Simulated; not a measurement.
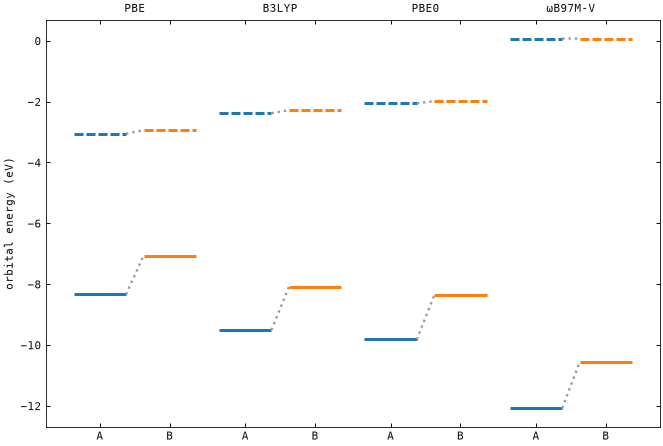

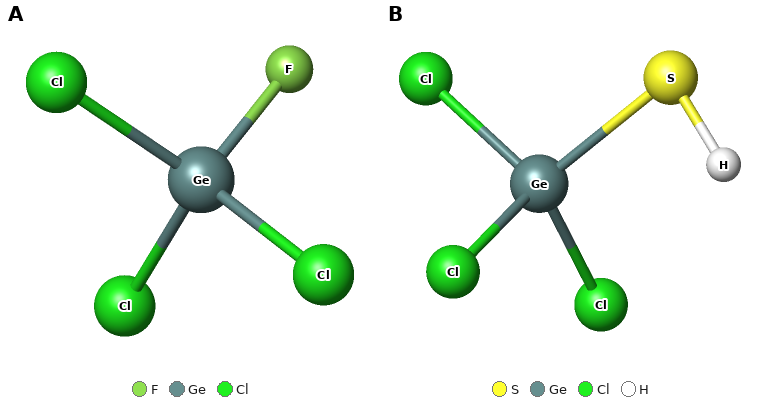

One change: A, GeCl₃F (SMILES [F][Ge]([Cl])([Cl])[Cl]), becomes B, GeHSCl₃ (SMILES [SH][Ge]([Cl])([Cl])[Cl]). F on Ge is replaced by SH. HOMO (solid) and LUMO (dashed) computed in def2-TZVPP at PBE0-D4/def2-TZVP geometries, both minima by their frequencies, gas phase. Empty levels above zero depend strongly on the basis.

### What does the change do to HOMO and LUMO?

PBE: the HOMO rises by 1.27 eV, the LUMO rises by 0.12 eV, and the separation goes from 5.28 to 4.13 eV. B3LYP: the HOMO rises by 1.42 eV, the LUMO rises by 0.10 eV, and the separation goes from 7.13 to 5.81 eV. PBE0: the HOMO rises by 1.45 eV, the LUMO rises by 0.07 eV, and the separation goes from 7.76 to 6.38 eV. ωB97M-V: the HOMO rises by 1.51 eV, the LUMO hardly moves, and the separation goes from 12.15 to 10.64 eV.

### Do the functionals agree on the effect?

They agree on the direction for both levels; the HOMO shift lies between 1.27 and 1.51 eV and the LUMO shift between 0.00 and 0.12 eV, while the separations themselves differ by up to 6.9 eV between functionals.
